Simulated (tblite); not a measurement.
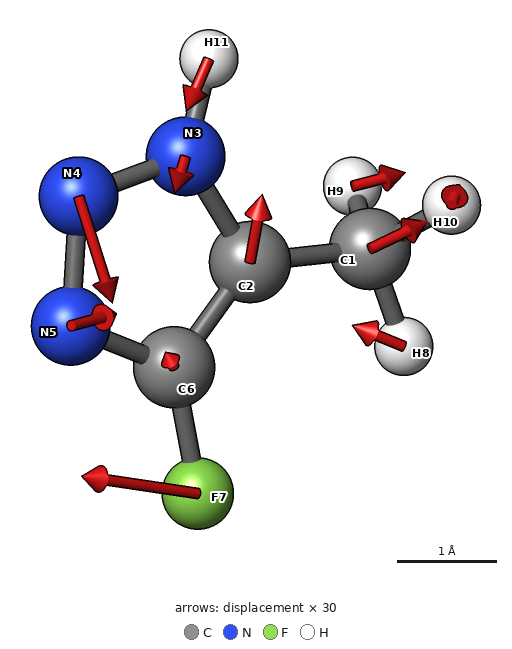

A relaxation of C3H4FN3. The starting structure is drawn; red arrows show the displacements, magnified 30 times. The two geometries are superimposed by the best rigid fit.

Style: ball-and-stick. Shown at a tilt.

Theory: GFN2-xTB geometry optimisation, gas phase (tblite). 

**What happened in the run?**

The energy falls by 10.8 kJ/mol in 14 geometry steps. The atom that moves furthest after the best rigid fit is F7 (0.050 Å). By element the largest moves are F 0.050 Å, N 0.038 Å, C 0.025 Å, H 0.021 Å. Some distances before and after: N4–N5 1.316 → 1.277 Å, C2–N3 1.385 → 1.357 Å, N5–C6 1.368 → 1.339 Å, C1–C2 1.458 → 1.480 Å. Among the angles between lasting bonds that change: C2–C6–F7 124.8° → 127.0°.

The GFN2-xTB geometry optimisation behind this (11 atoms in its input) took 0.07 s on one thread of Arm Neoverse V1, with a peak memory of 0.17 GiB. The host was shared with other jobs, which can slow a run.
